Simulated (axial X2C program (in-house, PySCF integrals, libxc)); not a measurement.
**Relativistic diatomic calculation, with input and output: SeCr⁻**

SeCr⁻, single determinant with Ω = 5/2. The distance is the PBE0 minimum at charge −1. Level asked for: expectation values, HF and Kohn-Sham, two-component X2C with atomic mean-field Coulomb and Gaunt terms, Se dyall-acv3z, Cr dyall-acv3z (cores contracted) (axial X2C program (in-house, PySCF integrals, libxc)).

## Input
```
{"zs": [34, 24], "q": -1, "bas": ["dyall-acv3z", "dyall-acv3z"], "r0": 2.18, "levels": ["PBE0", "HF", "BHandHLYP", "TPSSh", "r2SCAN"], "nst": 3}
```

The line is the task of a batch: nuclear charges, charge, bases, the levels to run, a first guess of the distance and further settings. This report covers the levels named above. The log is that of the reference distance, started from orbitals converged before.

Launched within a batch (the task file carries these settings):
```bash
python <driver script> task.json out
```

## Log
```
two-component X2C + atomic mean field  PBE0
basis functions 242  fitting functions 1336  grid points 5799
iter        total energy     max residual
   1      -3479.296675573     6.71e-06
   2      -3479.296675574     1.24e-05
   3      -3479.296675575     3.53e-06
converged
one-electron -5212.42886876  Coulomb 1683.87141327  exact exchange -33.74022759  xc functional -103.74877569  nuclear repulsion 187.90626811  atomic mean-field constant -1.15648492
```

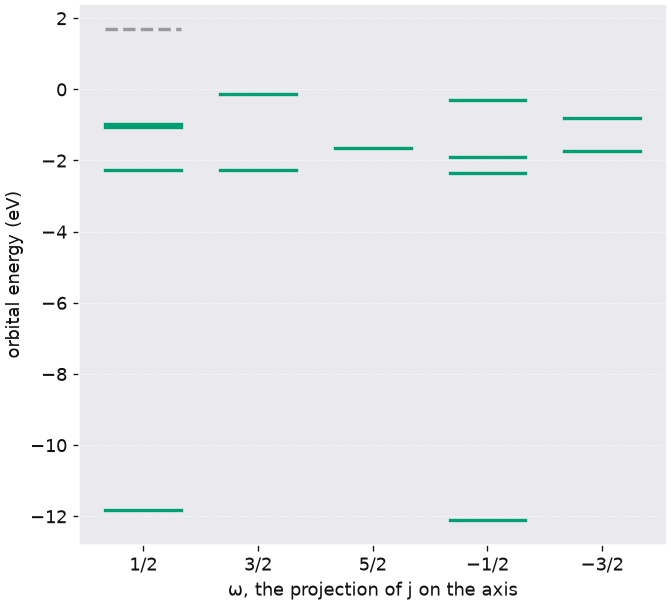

Figure 1. Orbital energies (PBE0) near the frontier at 2.30 Å, filled (solid) and empty (dashed). The highest filled spinor (3/2; 62 % Se p, 20 % Cr p) lies at −0.13 eV, the lowest empty one (1/2; 61 % Cr p, 25 % Cr s) at 1.69 eV.

## Outcome

- outcome: HF not converged
- hardware: 1 thread of AMD EPYC (Zen 5), 192 GiB of memory available, shared host
- wall time: 10 s
- peak memory: 0.53 GiB

## What went wrong

The SCF did not converge for HF; the log shown is that of a level that did.
